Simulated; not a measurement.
## Hf7Zr7Ti10Nb8C32 (random rock-salt (Hf, Nb, Zr, Ti)C solid solution): pressure against volume, fitted and tested on a withheld row

System: Hf7Zr7Ti10Nb8C32 (random rock-salt (Hf, Nb, Zr, Ti)C solid solution), 10 Ti, 32 C, 7 Zr, 8 Nb and 7 Hf in the cell. Rock-salt lattice (a = 4.514 A, the mean of the end members), 2 x 2 x 2 cells, metal sites filled at random with 7 Hf, 8 Nb, 7 Zr, 10 Ti; not relaxed, displaced by a Gaussian of 0.02 A. From the study “Scanning the volume in random rock-salt (Hf, Nb, Zr, Ti)C solid solution”.

Method: Kohn-Sham DFT, PBE, PAW set soft_1, plane waves. With the ions carried along unrelaxed the modulus tends to lie above the relaxed one.

The atoms were relaxed once at the start and then carried along with the cell. A modulus read from these rows is that of clamped ions, which lies above the relaxed one where the sites aren't fixed by symmetry.

Results; the value marked ? is withheld:

```
volume (Å³/atom)  pressure (GPa)
          10.463           32.84
          10.807           21.33
          11.152           11.45
          11.497            2.94
          11.842           -4.36
          12.187               ?
          12.532          -16.05
```

Q: Choose a law, fit it, and give the withheld pressure (volume = 12.187 Å³/atom).

**Law.** The bulk modulus is B = −dP/d ln V, and it changes with volume, so the pressure is fitted as a parabola in u = ln(V/11.497). In symbols, P = c0 + c1 u + c2 u², with pressure in GPa.

**Fit.** Least squares on 6 rows gives c0 = 2.9157, c1 = -265.89 and c2 = 538.705.

```
volume (Å³/atom)          u  computed      fit  computed − fit
          10.463  -0.094241     32.84   32.758           0.082
          10.807  -0.061892     21.33   21.436          -0.106
          11.152  -0.030467     11.45   11.517          -0.067
          11.497          0      2.94    2.916           0.024
          11.842   0.029566     -4.36   -4.475           0.115
          12.532   0.086199    -16.05  -16.001          -0.049
```

At V = 11.497, where u = 0, the slope gives B = −dP/d ln V = 266 GPa. The fit crosses zero pressure at u = 0.0112, V = 11.63 Å³/atom.

Shape and fractional positions are held, so this modulus can lie above that of a cell free to relax.

**Prediction.** At volume = 12.187 Å³/atom, u = 0.058284, so the law predicts -10.751 GPa. The computed value is -10.65 GPa, 0.101 above the prediction (0.9 % of it). The row lies between fitted rows, so this is an interpolation. The miss is 1.3 times the rms residual of the fit, 0.080.

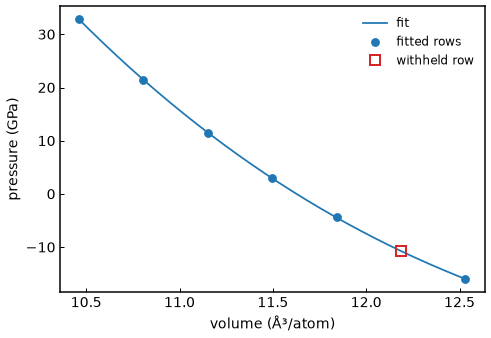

The rows, the fitted law and the withheld row.

Measured cost of this study's runs, whether or not they are used above (single point, PBE, Hf7Zr7Ti10Nb8C32, 64 atoms, k-mesh 2×2×2, cutoff 420 eV): 7 runs, 23 to 29 s each, on 4 threads of AMD EPYC 9B45 (Zen 5), shared host.

[Logs are printed without paths, hosts, clocks, repeated set-up lines and the standing remarks that a program may print on its own settings, such as how far it seeks lower states.]

[Hosts, paths, dates, database ids (printed as entryN), source tags and the programs' standing remarks are cut or masked in the printed files.]

[Scripts of this kind were picked in part by their result: those with far moves, changed bonds, near-zero gaps or large misses at database cells are mostly left out.]
